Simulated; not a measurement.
# The potential across Fe(321)

A slab of Fe(321) between vacuum on both sides (PBE-D3(BJ), 24 × 10 k-points in the plane). The curve is the electrostatic potential energy of an electron, averaged over planes parallel to the surface; zero is the Fermi level.

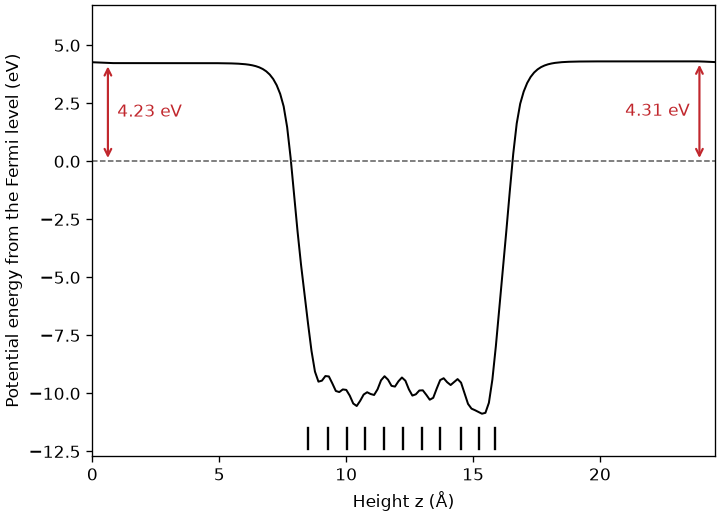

Away from the slab the potential is flat, and its height above the Fermi level is the work function: 4.31 eV on the upper face and 4.23 eV on the lower one. The difference of 0.08 eV is the step that the slab's dipole makes between its two sides. The ticks at the foot mark the 11 atomic layers, 7.4 Å from the first to the last. Near the lower face the layers keep the bulk's spacing, near the upper one they are relaxed. Near the atoms the curve depends on how their cores are smoothed; only its flat parts count here.

Unless a measurement is named, the values are calculated.

Measured cost: 38 min on 4 threads of Arm Neoverse N1, shared host (SCF and DOS, PBE-D3(BJ), spin-polarised, Fe, 11 atoms, k-mesh 24×10×1, cutoff 420 eV).
